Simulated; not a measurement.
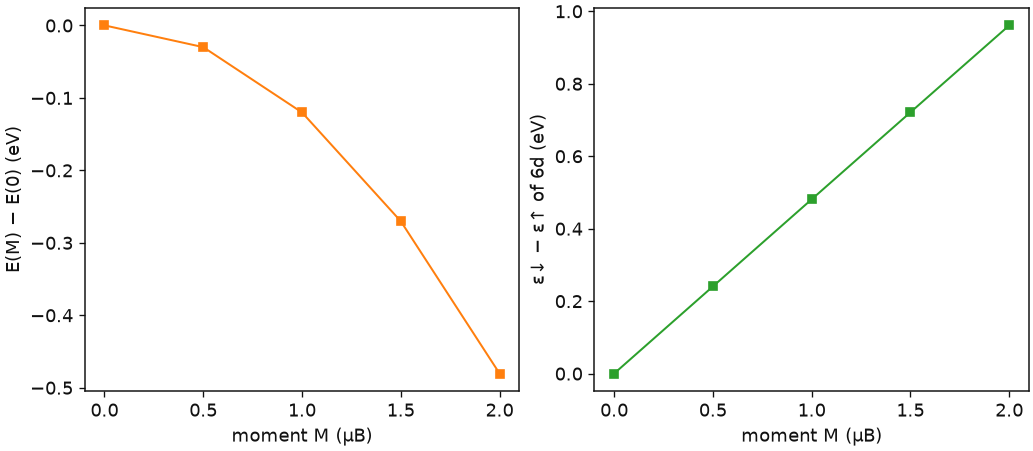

For Rf in [Rn] 5f14 6d2 7s2, the spin moment of the 6d shell is fixed at a series of values. Level of theory: scalar-relativistic Kohn-Sham, PBE, spin-polarised, spherical densities, finite nucleus. Computed with the in-house radial solver. The plot shows the energy and the exchange splitting.

Describe both curves.

The energy falls with the moment, to −0.481 eV at M = 2 μB, the largest moment run, in line with Hund's first rule (at fractional spins the functional's fractional-spin error adds to the fall). A fit E = −I M²/4 gives an exchange integral I of about 0.48 eV, and the exchange splitting grows nearly in proportion to M, to 0.961 eV (0.48 eV per μB).

Cost: 5 timed runs behind this took 0.4 to 0.45 s of wall time each (median 0.44 s), on one thread (processor not recorded).
